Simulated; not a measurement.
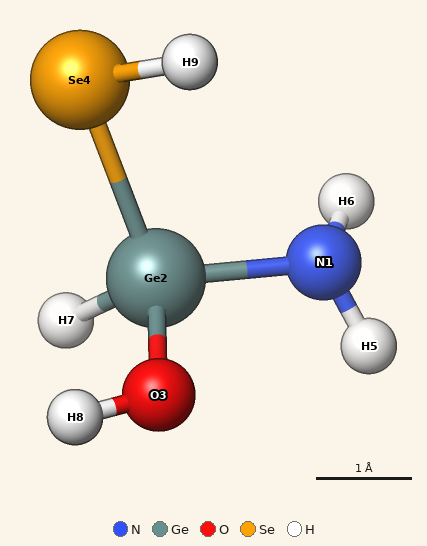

**Figure 1.** The input geometry (ball-and-stick view, seen at a tilt; atoms are numbered from 1 in the order of the input). Sticks mark near contacts.

## Nudged elastic band, with input and output: GeNH₅SeO

The run: nudged elastic band of GeNH₅SeO, SMILES [NH2][GeH]([OH])[SeH]. Method and program: RKS r2SCAN-D4/def2-SVP.

It belongs to a series of runs on one base structure; here: band between the two ends. Figures and captions count atoms from 1; the log counts them from 0 in places.

### Input file
```yaml
crystal:
  periodic: [false, false, false]
  atoms:
    - { symbol: "N", position_ang: [-0.54703, 1.119951, 0.756314] }
    - { symbol: Ge, position_ang: [0.288949, 0.02417, -0.428317] }
    - { symbol: O, position_ang: [1.580353, -0.637716, 0.600521] }
    - { symbol: Se, position_ang: [-1.284288, -1.554671, -1.181886] }
    - { symbol: H, position_ang: [0.082589, 1.739835, 1.263914] }
    - { symbol: H, position_ang: [-1.325016, 1.655358, 0.378679] }
    - { symbol: H, position_ang: [0.907491, 0.616749, -1.715501] }
    - { symbol: H, position_ang: [2.155143, -1.246417, 0.117928] }
    - { symbol: H, position_ang: [-1.769692, -1.763459, 0.191346] }
basis:
  gaussian: { orbitals: def2-SVP }
hamiltonian:
  xc: r2scan
  dispersion: d4
neb:
  order_check: false
  images: 6
  f_tol: 0.05
  max_iterations: 60
  climbing: false
  final_atoms:
    - { symbol: "N", position_ang: [-0.27191195, 1.47434555, 0.57919628] }
    - { symbol: Ge, position_ang: [0.32248877, 0.13695558, -0.49729012] }
    - { symbol: O, position_ang: [1.63157689, -0.55268319, 0.48793725] }
    - { symbol: Se, position_ang: [-1.18698978, -1.6105369, -1.07819336] }
    - { symbol: H, position_ang: [-0.42291339, 1.17883493, 1.54267776] }
    - { symbol: H, position_ang: [-1.10071599, 1.96379478, 0.24758354] }
    - { symbol: H, position_ang: [0.77787878, 0.71414018, -1.84581221] }
    - { symbol: H, position_ang: [1.82652818, -1.45872522, 0.21201935] }
    - { symbol: H, position_ang: [-1.48744251, -1.89232572, 0.33487951] }
  initial_path:
    images:
      - { positions_ang: [[-0.54703, 1.119951, 0.756314], [0.288949, 0.02417, -0.428317], [1.580353, -0.637716, 0.600521], [-1.284288, -1.554671, -1.181886], [0.082589, 1.739835, 1.263914], [-1.325016, 1.655358, 0.378679], [0.907491, 0.616749, -1.715501], [2.155143, -1.246417, 0.117928], [-1.769692, -1.763459, 0.191346]] }
      - { positions_ang: [[-0.53248519, 1.18482658, 0.71560451], [0.29556614, 0.03869883, -0.42257629], [1.55824311, -0.66843278, 0.59865142], [-1.25909329, -1.5346889, -1.17643163], [0.10478848, 1.75502682, 1.26687082], [-1.39712624, 1.59429498, 0.37380989], [0.94576628, 0.65026537, -1.68877144], [2.10685623, -1.29106313, 0.0843046], [-1.73401652, -1.77512778, 0.23153613]] }
      - { positions_ang: [[-0.51794038, 1.24970217, 0.67489502], [0.30218328, 0.05322765, -0.41683559], [1.53613322, -0.69914956, 0.59678184], [-1.23389858, -1.5147068, -1.17097726], [0.12698797, 1.77021864, 1.26982764], [-1.46923648, 1.53323197, 0.36894077], [0.98404156, 0.68378175, -1.66204188], [2.05856946, -1.33570925, 0.0506812], [-1.69834105, -1.78679656, 0.27172627]] }
      - { positions_ang: [[-0.50339556, 1.31457775, 0.63418552], [0.30880042, 0.06775648, -0.41109488], [1.51402332, -0.72986633, 0.59491227], [-1.20870387, -1.4947247, -1.16552289], [0.14918745, 1.78541046, 1.27278446], [-1.54134672, 1.47216895, 0.36407166], [1.02231684, 0.71729812, -1.63531232], [2.01028269, -1.38035538, 0.0170578], [-1.66266557, -1.79846534, 0.3119164]] }
      - { positions_ang: [[-0.46409299, 1.36520554, 0.60888299], [0.31359181, 0.0838687, -0.42094819], [1.52134102, -0.71771879, 0.57882887], [-1.19480412, -1.50270554, -1.15070966], [0.07697283, 1.70526759, 1.31260785], [-1.50930386, 1.51623135, 0.34534374], [1.00380081, 0.73121115, -1.65392821], [1.96333771, -1.41068513, 0.03049942], [-1.62234422, -1.81687487, 0.33242119]] }
      - { positions_ang: [[-0.40003264, 1.40158555, 0.59898742], [0.31655747, 0.10156433, -0.4463955], [1.55808631, -0.66270692, 0.54853166], [-1.19219934, -1.53864933, -1.12653756], [-0.08965591, 1.52979004, 1.38929782], [-1.3731079, 1.66541916, 0.312757], [0.92849347, 0.72552083, -1.71788954], [1.91773454, -1.42669849, 0.09100606], [-1.57737698, -1.84202516, 0.33324063]] }
      - { positions_ang: [[-0.3359723, 1.43796555, 0.58909185], [0.31952312, 0.11925996, -0.47184281], [1.5948316, -0.60769506, 0.51823445], [-1.18959456, -1.57459312, -1.10236546], [-0.25628465, 1.35431249, 1.46598779], [-1.23691194, 1.81460697, 0.28017027], [0.85318612, 0.7198305, -1.78185087], [1.87213136, -1.44271186, 0.1515127], [-1.53240974, -1.86717544, 0.33406007]] }
      - { positions_ang: [[-0.27191195, 1.47434555, 0.57919628], [0.32248877, 0.13695558, -0.49729012], [1.63157689, -0.55268319, 0.48793725], [-1.18698978, -1.6105369, -1.07819336], [-0.42291339, 1.17883493, 1.54267776], [-1.10071599, 1.96379478, 0.24758354], [0.77787878, 0.71414018, -1.84581221], [1.82652818, -1.45872522, 0.21201935], [-1.48744251, -1.89232572, 0.33487951]] }
```

Run on 2 threads of Intel Xeon (Granite Rapids), 16 GiB of memory available, shared host.

Launch command:
```bash
dft run input.yaml --threads 2 --pin off --max-ram 3072MiB --backend cpu --events-out ev --progress --plain --runs-dir out
```

### What the program printed
```
Engine: dft, x86_64-unknown-linux-gnu
Functional definition: r2SCAN
  parameter k0 = 0.174
  parameter k1 = 0.065
  parameter a1 = 4.9479
  exchange = r2scan_x(k0 = k0, k1 = k1, a1 = a1)
  correlation = r2scan_c
1302 factors; their error is unknown
mean field evaluation 1: about -125457.8526 eV, gradient 7.5e1 eV
mean field evaluation 2: about -125405.7805 eV, gradient 1.7e2 eV
mean field evaluation 4: about -125467.7431 eV, gradient 1.6e1 eV
mean field evaluation 8: about -125468.2566 eV, gradient 2.2e-1 eV
mean field evaluation 16: about -125468.1101 eV, gradient 9.3e-4 eV
mean field -125468.11009675 eV, -4610.8680007161 hartree, gradient 4.3e-5 eV, S^2 0.000000; 0 other end points of the search recorded, 0 dependent functions left out
the calculation of the forces begins
reference -125468.11010634 eV, -4610.8680010683 hartree; 43, 43 occupied and 74, 74 virtual orbitals, 1302 factors
1302 factors; their error is unknown
mean field evaluation 32: about -125468.1458 eV, gradient 2.7e-2 eV
mean field -125468.14584650 eV, -4610.8693144950 hartree, gradient 1.1e-5 eV, S^2 0.000000; 0 other end points of the search recorded, 0 dependent functions left out
[... from here on the field's lines of each further geometry are left out, up to the last ...]
NEB iter   1: max|band force component| = 1.224e1 eV/Å  barrier→ = 0.9805 eV  barrier← = 1.0161 eV  Δτ_max = 0.1751 Å  (236 SCF iters)
NEB iter   2: max|band force component| = 1.778e0 eV/Å  barrier→ = 0.1548 eV  barrier← = 0.1904 eV  Δτ_max = 0.1966 Å  (188 SCF iters)
NEB iter   3: max|band force component| = 1.618e0 eV/Å  barrier→ = 0.1386 eV  barrier← = 0.1742 eV  Δτ_max = 0.1953 Å  (193 SCF iters)
NEB iter   4: max|band force component| = 1.176e0 eV/Å  barrier→ = 0.0583 eV  barrier← = 0.0938 eV  Δτ_max = 0.0737 Å  (184 SCF iters)
NEB iter   5: max|band force component| = 3.000e-1 eV/Å  barrier→ = 0.0425 eV  barrier← = 0.0781 eV  Δτ_max = 0.0407 Å  (176 SCF iters)
NEB iter   6: max|band force component| = 1.696e-1 eV/Å  barrier→ = 0.0397 eV  barrier← = 0.0753 eV  Δτ_max = 0.1028 Å  (179 SCF iters)
NEB iter   7: max|band force component| = 1.272e-1 eV/Å  barrier→ = 0.0360 eV  barrier← = 0.0716 eV  Δτ_max = 0.0337 Å  (177 SCF iters)
NEB iter   8: max|band force component| = 6.537e-2 eV/Å  barrier→ = 0.0345 eV  barrier← = 0.0701 eV  Δτ_max = 0.0674 Å  (182 SCF iters)
NEB iter   9: max|band force component| = 6.066e-2 eV/Å  barrier→ = 0.0271 eV  barrier← = 0.0627 eV  Δτ_max = 0.0474 Å  (178 SCF iters)
NEB iter  10: max|band force component| = 7.426e-2 eV/Å  barrier→ = 0.0238 eV  barrier← = 0.0594 eV  Δτ_max = 0.0237 Å  (170 SCF iters)
NEB iter  11: max|band force component| = 1.106e-1 eV/Å  barrier→ = 0.0273 eV  barrier← = 0.0628 eV  Δτ_max = 0.0119 Å  (174 SCF iters)
the calculation of the forces begins
reference -125468.14352145 eV, -4610.8692290512 hartree; 43, 43 occupied and 74, 74 virtual orbitals, 1302 factors
1302 factors; their error is unknown
mean field evaluation 736: about -125468.2251 eV, gradient 2.6e-1 eV
mean field -125468.08499411 eV, -4610.8670782111 hartree, gradient 1.5e-5 eV, S^2 0.000000; 1 other end points of the search recorded, 0 dependent functions left out
the calculation of the forces begins
reference -125468.08500381 eV, -4610.8670785675 hartree; 43, 43 occupied and 74, 74 virtual orbitals, 1302 factors
NEB iter  12: max|band force component| = 3.238e-2 eV/Å  barrier→ = 0.0251 eV  barrier← = 0.0606 eV  Δτ_max = 0.0000 Å  (355 SCF iters)
```

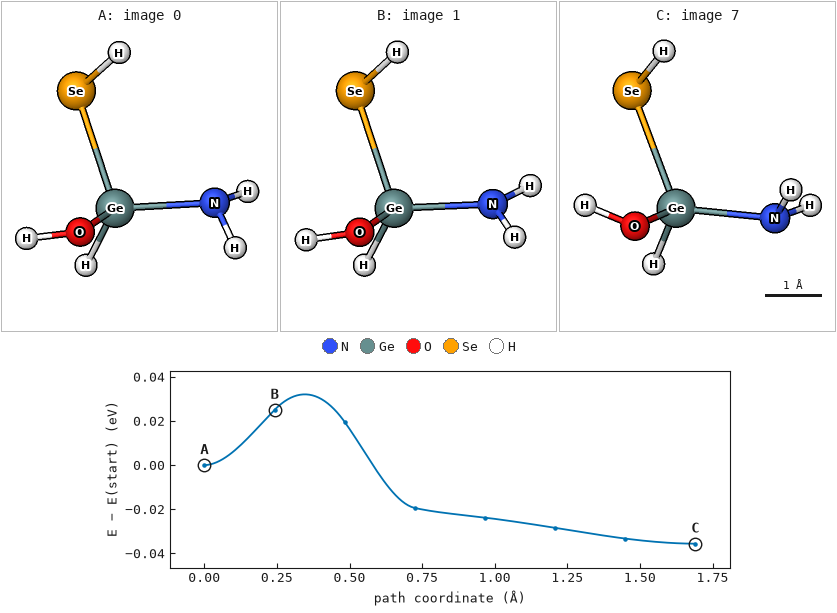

**Figure 2.** Images of the last band (counted from 0; ball-and-stick, seen at a tilt) above the energy along the path; the line is a cubic interpolation that uses the forces. The highest image is number 1, 0.025 eV above the start and 0.061 eV above the end; the end lies 0.036 eV below the start. The path is 1.69 Å long. The band converged in 12 iterations.

```
Total energy: -125468.13296894 eV, -4610.8688412534 hartree
Atom 0 at    -0.501900     1.181842     0.657551 Å, force    -0.046512    -0.099841     0.052678 eV/Å
Atom 1 at     0.300391     0.029912    -0.467856 Å, force     0.009732     0.009873     0.026471 eV/Å
Atom 2 at     1.579465    -0.600830     0.597031 Å, force     0.000910    -0.013972    -0.007659 eV/Å
Atom 3 at    -1.290751    -1.560052    -1.172604 Å, force     0.002661    -0.008543    -0.025426 eV/Å
Atom 4 at     0.044487     1.635800     1.380644 Å, force     0.024426     0.056645    -0.032821 eV/Å
Atom 5 at    -1.362904     1.657031     0.420432 Å, force     0.015663     0.044743    -0.023115 eV/Å
Atom 6 at     0.934716     0.556882    -1.774987 Å, force    -0.020394     0.006989     0.007918 eV/Å
Atom 7 at     2.163081    -1.218518     0.137455 Å, force     0.007259    -0.001847     0.001236 eV/Å
Atom 8 at    -1.778086    -1.728267     0.205333 Å, force     0.006253     0.005954     0.000718 eV/Å
Dipole moment:     0.075729     0.241514     0.007683 e Å
this run last wrote the band of iteration 12 to [file]
```

### The last band as extended XYZ (Å, eV, eV/Å)
```
9
Properties=species:S:1:pos:R:3:forces:R:3 image=0 energy=-125468.15801
N    -0.5470    1.1200    0.7563   -0.0038   0.0013   0.0090
Ge    0.2889    0.0242   -0.4283    0.0038  -0.0112   0.0078
O     1.5804   -0.6377    0.6005   -0.0004   0.0033  -0.0074
Se   -1.2843   -1.5547   -1.1819    0.0038   0.0016  -0.0018
H     0.0826    1.7398    1.2639    0.0052  -0.0027  -0.0005
H    -1.3250    1.6554    0.3787   -0.0068   0.0012  -0.0054
H     0.9075    0.6167   -1.7155    0.0044   0.0046  -0.0070
H     2.1551   -1.2464    0.1179   -0.0067   0.0000   0.0019
H    -1.7697   -1.7635    0.1913    0.0005   0.0018   0.0035
9
Properties=species:S:1:pos:R:3:forces:R:3 image=1 energy=-125468.13296
N    -0.5019    1.1818    0.6576   -0.0465  -0.0998   0.0527
Ge    0.3004    0.0299   -0.4679    0.0097   0.0099   0.0265
O     1.5795   -0.6008    0.5970    0.0009  -0.0140  -0.0077
Se   -1.2908   -1.5601   -1.1726    0.0027  -0.0085  -0.0254
H     0.0445    1.6358    1.3806    0.0244   0.0566  -0.0328
H    -1.3629    1.6570    0.4204    0.0157   0.0447  -0.0231
H     0.9347    0.5569   -1.7750   -0.0204   0.0070   0.0079
H     2.1631   -1.2185    0.1375    0.0073  -0.0018   0.0012
H    -1.7781   -1.7283    0.2053    0.0063   0.0060   0.0007
9
Properties=species:S:1:pos:R:3:forces:R:3 image=2 energy=-125468.13852
N    -0.4252    1.3261    0.5492    0.0775   0.1033  -0.1059
Ge    0.3067    0.0428   -0.4775    0.0117   0.0315   0.0086
O     1.5692   -0.5936    0.6055   -0.0088  -0.0092   0.0047
Se   -1.2932   -1.5546   -1.1705   -0.0114   0.0078  -0.0029
H     0.0074    1.5574    1.4360   -0.0345  -0.0587   0.0470
H    -1.3978    1.5922    0.4714   -0.0326  -0.0491   0.0508
H     0.9456    0.5383   -1.7892   -0.0110  -0.0343  -0.0203
H     2.1558   -1.2142    0.1525   -0.0055   0.0088   0.0165
H    -1.7799   -1.7405    0.2057    0.0146   0.0000   0.0015
9
Properties=species:S:1:pos:R:3:forces:R:3 image=3 energy=-125468.17744
N    -0.3700    1.4474    0.4926    0.0140   0.0096  -0.0066
Ge    0.3122    0.0821   -0.4974    0.0125   0.0182  -0.0033
O     1.5518   -0.5623    0.6079   -0.0080  -0.0020   0.0082
Se   -1.3013   -1.5246   -1.1550   -0.0036   0.0004  -0.0134
H    -0.0437    1.4154    1.4579   -0.0117  -0.0188   0.0045
H    -1.3838    1.5296    0.4791    0.0038  -0.0074   0.0034
H     0.9509    0.5426   -1.8188   -0.0237  -0.0149  -0.0070
H     2.1159   -1.2245    0.1865   -0.0089   0.0011   0.0096
H    -1.7433   -1.7519    0.2303    0.0256   0.0138   0.0048
9
Properties=species:S:1:pos:R:3:forces:R:3 image=4 energy=-125468.18178
N    -0.3435    1.4585    0.5115    0.0101   0.0103  -0.0101
Ge    0.3160    0.1027   -0.5064    0.0326   0.0067  -0.0091
O     1.5727   -0.5363    0.5816   -0.0157  -0.0102  -0.0085
Se   -1.2680   -1.5483   -1.1359    0.0045   0.0006   0.0124
H    -0.1224    1.3210    1.4972   -0.0141  -0.0069   0.0155
H    -1.3422    1.6254    0.4121   -0.0077   0.0091   0.0059
H     0.9087    0.5871   -1.8394   -0.0149  -0.0049  -0.0073
H     2.0402   -1.2909    0.1998   -0.0003  -0.0009   0.0070
H    -1.6730   -1.7653    0.2625    0.0054  -0.0038  -0.0057
9
Properties=species:S:1:pos:R:3:forces:R:3 image=5 energy=-125468.18641
N    -0.3118    1.4678    0.5319    0.0002   0.0041   0.0119
Ge    0.3191    0.1159   -0.5083    0.0205  -0.0048  -0.0053
O     1.5970   -0.5297    0.5483   -0.0034   0.0032   0.0002
Se   -1.2370   -1.5768   -1.1090    0.0029   0.0011   0.0064
H    -0.2103    1.2540    1.5238   -0.0073  -0.0042   0.0014
H    -1.2741    1.7447    0.3498    0.0005   0.0088  -0.0082
H     0.8587    0.6244   -1.8542   -0.0108   0.0025  -0.0044
H     1.9707   -1.3525    0.2063   -0.0085  -0.0067  -0.0008
H    -1.6236   -1.7940    0.2944    0.0059  -0.0039  -0.0012
9
Properties=species:S:1:pos:R:3:forces:R:3 image=6 energy=-125468.19128
N    -0.2891    1.4714    0.5561   -0.0017  -0.0013   0.0021
Ge    0.3241    0.1285   -0.5048    0.0034   0.0022  -0.0039
O     1.6207   -0.5351    0.5156    0.0013  -0.0004  -0.0023
Se   -1.2048   -1.5966   -1.0940    0.0037  -0.0014   0.0050
H    -0.3111    1.2072    1.5404   -0.0063  -0.0031   0.0004
H    -1.1953    1.8544    0.2948    0.0060   0.0082  -0.0032
H     0.8159    0.6717   -1.8548   -0.0035   0.0040   0.0000
H     1.8905   -1.4137    0.2161   -0.0057  -0.0041   0.0008
H    -1.5626   -1.8340    0.3136    0.0028  -0.0042   0.0010
9
Properties=species:S:1:pos:R:3:forces:R:3 image=7 energy=-125468.19360
N    -0.2719    1.4743    0.5792    0.0004  -0.0047   0.0000
Ge    0.3225    0.1370   -0.4973   -0.0018   0.0116  -0.0049
O     1.6316   -0.5527    0.4879    0.0019  -0.0072  -0.0013
Se   -1.1870   -1.6105   -1.0782   -0.0002  -0.0021   0.0015
H    -0.4229    1.1788    1.5427   -0.0011   0.0035   0.0014
H    -1.1007    1.9638    0.2476   -0.0006   0.0008  -0.0004
H     0.7779    0.7141   -1.8458   -0.0009  -0.0021   0.0029
H     1.8265   -1.4587    0.2120    0.0023   0.0005   0.0022
H    -1.4874   -1.8923    0.3349   -0.0001  -0.0003  -0.0013
```

### Key numbers

- outcome: converged
- highest image above the start: 0.025 eV
- highest image above the end: 0.061 eV
- wall time: 2.6 min (CPU time 5 min)
- peak memory: 0.22 GiB

### Remarks

Whether the highest image is a saddle point, and of what order, was not checked.
